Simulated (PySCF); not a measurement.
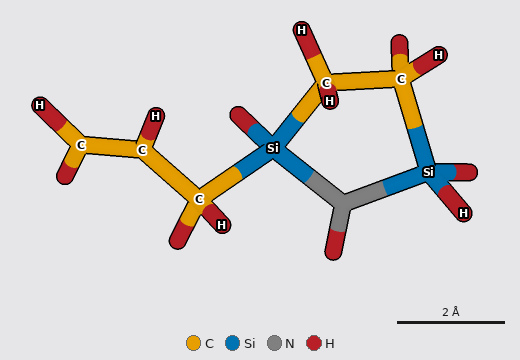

C$_{5}$H$_{13}$NSi$_{2}$, before the relaxation. Style: stick. Shown at a tilt.

The start comes from GFN2-xTB. Its atoms were then displaced at random by about 0.01 Å.

Level of theory: PySCF 2.14.0, density-fitted response routines, PBE0-D3(BJ)/def2-SVP geometry optimisation, gas phase.

```xyz
21

C    -3.6417   -0.3296   -0.4888
C    -2.6615   -0.1828    0.3517
C    -1.4876   -1.0678    0.3826
Si    0.0515   -0.1984   -0.4380
C     0.6853    1.3117    0.4791
C     2.1898    1.4078    0.2170
Si    2.9232   -0.3568    0.1836
N     1.4714   -1.1558   -0.2991
H    -3.6959   -1.1022   -1.1914
H    -4.4958    0.3777   -0.4957
H    -2.6538    0.6375    1.0709
H    -1.6726   -1.9927   -0.1315
H    -1.2480   -1.3067    1.4128
H    -0.3248    0.0995   -1.8340
H     0.1908    2.2370    0.2034
H     0.5269    1.2124    1.5703
H     2.6830    2.0608    0.9478
H     2.3418    1.8721   -0.7501
H     3.9621   -0.5440   -0.8196
H     3.3394   -0.8212    1.5033
H     1.4454   -2.1364   -0.5420
```

**Predict the outcome.**

After 9 geometry steps the energy has fallen by 0.317 eV. The atom that moves furthest after the best rigid fit is H10 (0.32 Å). By element the largest moves are H 0.32 Å, C 0.20 Å, Si 0.13 Å, N 0.10 Å. Among the contacts that change: C3–Si4 1.949 → 1.894 Å, C1–H9 1.046 → 1.095 Å, Si7–H19 1.456 → 1.498 Å, C1–C2 1.299 → 1.336 Å. Bond angles that change, for instance: H19–Si7–H20 112.2° → 106.6°, Si4–C5–H16 111.2° → 106.9°, C1–C2–H11 121.1° → 118.2°.

Final geometry:

```xyz
21

C    -3.6264   -0.1452   -0.4051
C    -2.5819   -0.1797    0.4275
C    -1.4387   -1.1357    0.3547
Si    0.0360   -0.3109   -0.4998
C     0.5944    1.2688    0.3822
C     2.1185    1.4169    0.2042
Si    2.8789   -0.3148    0.2605
N     1.5220   -1.2194   -0.3605
H    -3.7441   -0.8815   -1.2069
H    -4.4036    0.6172   -0.3114
H    -2.5163    0.5887    1.2092
H    -1.7140   -2.0428   -0.2087
H    -1.1089   -1.4516    1.3589
H    -0.3681   -0.0719   -1.9245
H     0.0463    2.1621    0.0418
H     0.3482    1.1433    1.4521
H     2.5621    2.1080    0.9392
H     2.3445    1.8348   -0.7922
H     4.1040   -0.4476   -0.5918
H     3.2764   -0.7271    1.6482
H     1.5996   -2.1893   -0.6450
```

After the run, drawn alike:

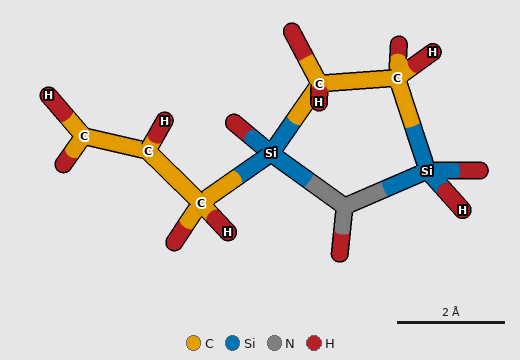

Timing: the PBE0-D3(BJ)/def2-SVP geometry optimisation behind this (21 atoms in its input) took 2.5 min on one thread of Intel Xeon Platinum 8488C, with a peak memory of 0.8 GiB. The host was shared with other jobs, which can slow a run.
